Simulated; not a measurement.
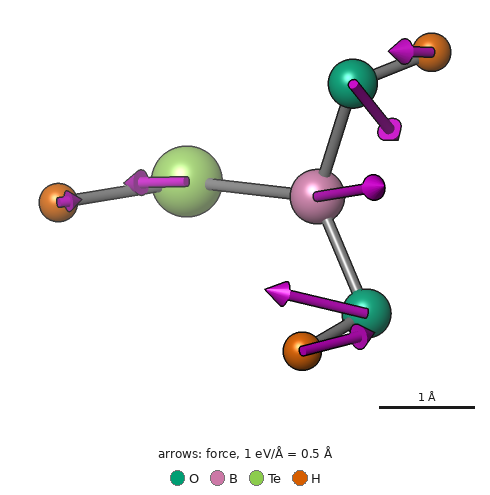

Starting geometry of BH₃TeO₂ with the computed forces as purple arrows. A ball-and-stick model, seen at a tilt.

The run was meant to prepare an end point of a later path (hydrogen shift) calculation, from a guessed geometry; whether the relaxed structure still is that end point isn't judged here.

Theory: RKS B3LYP/def2-SVPD.

Input file:
```yaml
crystal:
  periodic: [false, false, false]
  atoms:
    - { symbol: O, position_ang: [-0.3282, 1.4535, 0.3043] }
    - { symbol: B, position_ang: [-0.01, 0.0833, 0.2896] }
    - { symbol: O, position_ang: [1.2344, -0.3351, 0.8521] }
    - { symbol: Te, position_ang: [-1.2981, -1.4023, -0.5955] }
    - { symbol: H, position_ang: [-0.0169, 1.844, -0.5787] }
    - { symbol: H, position_ang: [1.0608, -0.51, 1.8147] }
    - { symbol: H, position_ang: [-0.5808, -1.2014, -2.1321] }
basis:
  gaussian: { orbitals: def2-SVPD }
hamiltonian:
  xc: b3lyp
relax:
  f_tol: 0.02
  max_steps: 50
```

Run as
```bash
dft run input.yaml --threads 2 --pin off --max-ram 3072MiB --backend cpu --events-out ev --progress --plain --runs-dir out
```

**Is this structure relaxed? If not, where do the atoms go?**

It isn't relaxed: the largest force vector, on B2, is 2.96 eV/Å. The final displacements follow the starting forces only in part (cosine between the two patterns 0.34). The energy falls by 33.7 kcal/mol in 24 accepted moves (28 points after the start). The largest force component goes from 2.3 to 0.014 eV/Å. The line search rejected the trial steps at points 8, 18, 21, 24 of the run, counted from 0. H7 moves most after the best rigid fit: 0.87 Å. Largest moves by element: H 0.87 Å, O 0.79 Å, Te 0.74 Å, B 0.26 Å. Near-neighbour distances that change, for instance: B2–Te4 2.156 → 2.232 Å, B2–O3 1.428 → 1.357 Å, O1–H5 1.014 → 0.960 Å, O1–B2 1.407 → 1.355 Å. Bond angles that change, for instance: B2–O3–H6 106.3° → 117.8°, B2–O1–H5 107.2° → 116.5°. Among other motions, groups turn about B2–O3 by about 90°, B2–Te4 by about 90°, O1–B2 by about 85°.

Timing: the B3LYP/def2-SVPD relaxation behind this (7 atoms in its input) took 2 min (wall time) on 2 threads of Arm Neoverse V1, with a peak memory of 0.31 GiB. The host was shared with other jobs. The program was a development build.
